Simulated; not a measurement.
Run report: AlHCl2O, single-point calculation

AlHCl2O, set up with UHF, ccsd/cc-pVTZ-DK.

The geometry comes from this level: PBE0-D4/def2-TZVP.

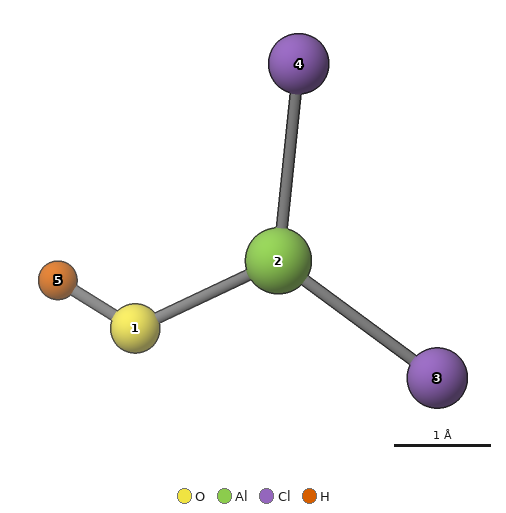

**Figure 1.** The input geometry (ball-and-stick view, seen on its broad side; atoms are numbered from 1 in the order of the input). Sticks mark near contacts.

### The input
```yaml
crystal:
  periodic: [true, true, true]
  atoms:
    - {symbol: O, position_ang: [0.297049, 1.253461, 0.248904]}
    - {symbol: Al, position_ang: [0.045940, -0.395273, 0.072027]}
    - {symbol: Cl, position_ang: [0.979116, -1.685175, 1.395353]}
    - {symbol: Cl, position_ang: [-1.172054, -1.154186, -1.433156]}
    - {symbol: H, position_ang: [-0.100150, 1.907474, -0.324527]}
basis:
  gaussian: {orbitals: cc-pVTZ-DK}
magnetization: {spin_polarized: true, initial_magnetization: 0}
hamiltonian: {xc: {name: HF}}
correlation: {method: ccsd, electrons: outside_noble_gas}
scf: {lower_state_search: off}
```

Machine: 4 threads of Arm Neoverse V1, 23 GiB of memory available, shared host.

Run as:
```bash
dft run in.yaml --threads 4 --pin off --events-out ev --progress --plain --max-ram 10444MiB
```

### Log
```
Error: YAML parse error: error: line 2 column 3: crystal: missing field `lattice` (a structure is typed as `lattice` and `atoms`, a molecule's as `atoms` in Å alone, or read from a run's directory, `checkpoint`)
 --> <input>:2:3
  |
1 | crystal:
2 |   periodic: [true, true, true]
  |   ^ crystal: missing field `lattice` (a structure is typed as `lattice` and `atoms`, a molecule's as `atoms` in Å alone, or read from a run's directory, `checkpoint`)
3 |   atoms:
4 |     - {symbol: O, position_ang: [0.297049, 1.253461, 0.248904]}
  |
```

### What the run reported

- outcome: refused by the program

A setting was made wrong on purpose: periodic. The program refused the input: “YAML parse error: error: line 2 column 3: crystal: missing field `lattice` (a structure is typed as `lattice` and `atoms`, a molecule's as `atoms` in Å alone, or read from a run's directory, `checkpoint`) --> <input>:2:3 | 1 | crystal: 2 | periodic: [true, true, true] | ^ crystal: missing field `lattice` (a structure …”

Timing: the run behind this (5 atoms in its input) lasted 0.05 s of wall time on 4 threads of Arm Neoverse V1. The machine was shared with other jobs. The program was a development build.
